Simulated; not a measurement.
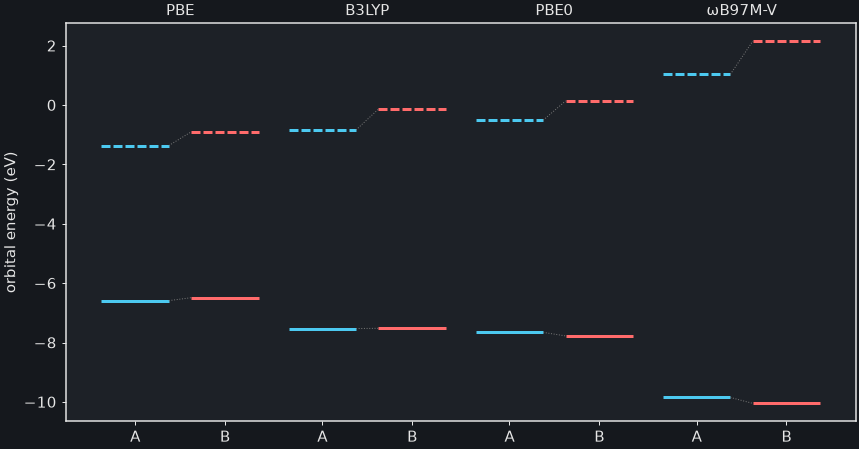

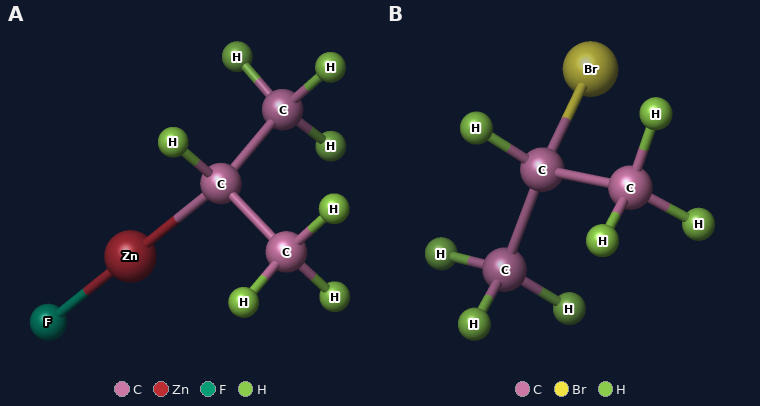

One change: A, C₃H₇FZn (SMILES C[CH](C)[Zn][F]), becomes B, C₃H₇Br (SMILES CC(C)Br). ZnF (bound through Zn) on C is replaced by Br. HOMO (solid) and LUMO (dashed) computed in def2-TZVPP at PBE0-D4/def2-TZVP geometries, both minima by their frequencies, gas phase. Empty levels above zero depend strongly on the basis.

> What does the change do to HOMO and LUMO?

PBE: the HOMO rises by 0.10 eV, the LUMO rises by 0.46 eV, and the separation goes from 5.22 to 5.59 eV. B3LYP: the HOMO hardly moves, the LUMO rises by 0.70 eV, and the separation goes from 6.69 to 7.39 eV. PBE0: the HOMO falls by 0.12 eV, the LUMO rises by 0.65 eV, and the separation goes from 7.15 to 7.92 eV. ωB97M-V: the HOMO falls by 0.20 eV, the LUMO rises by 1.12 eV, and the separation goes from 10.88 to 12.20 eV.

> Do the functionals agree on the effect?

Not on every direction; the HOMO shift lies between −0.20 and 0.10 eV and the LUMO shift between 0.46 and 1.12 eV, while the separations themselves differ by up to 6.6 eV between functionals.

Caveats: one conformer of each flexible molecule.
